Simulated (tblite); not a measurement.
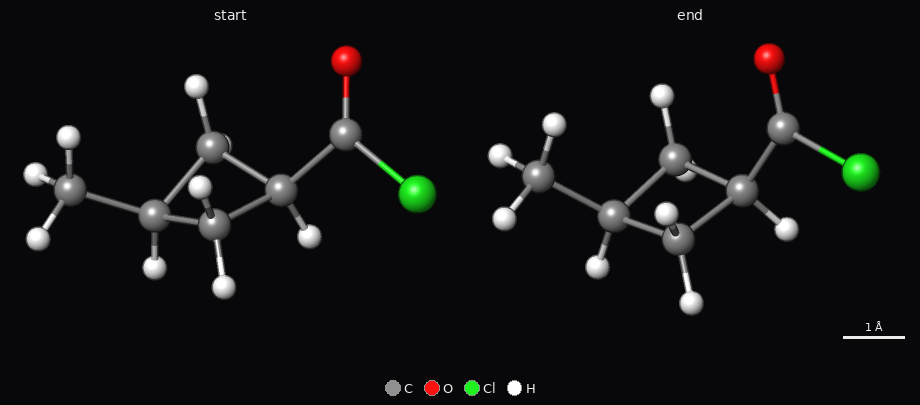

The structure of C6H9ClO before (left) and after (right) a relaxation, at one scale.

Style: ball-and-stick. Shown from a free direction.

Theory: GFN2-xTB geometry optimisation, gas phase (tblite 0.8.0). 

### Describe what moved and what it gained.

The atom that moves furthest after the best rigid fit is the O atom (0.66 Å). Largest moves by element: O 0.66 Å, Cl 0.53 Å, H 0.50 Å, C 0.40 Å. Among the contacts that change: C–C 1.565 → 1.484 Å, C–O 1.220 → 1.184 Å, C–Cl 1.753 → 1.780 Å, C–C 1.564 → 1.540 Å. Bond angles that change, for instance: O–C–Cl 125.1° → 119.6°, C–C–H 110.7° → 114.8°, C–C–C 116.8° → 112.7°. After 63 geometry steps the energy has fallen by 33.1 kJ/mol. The run took 0.37 s on 1 thread of Arm Neoverse V2, on a shared host.
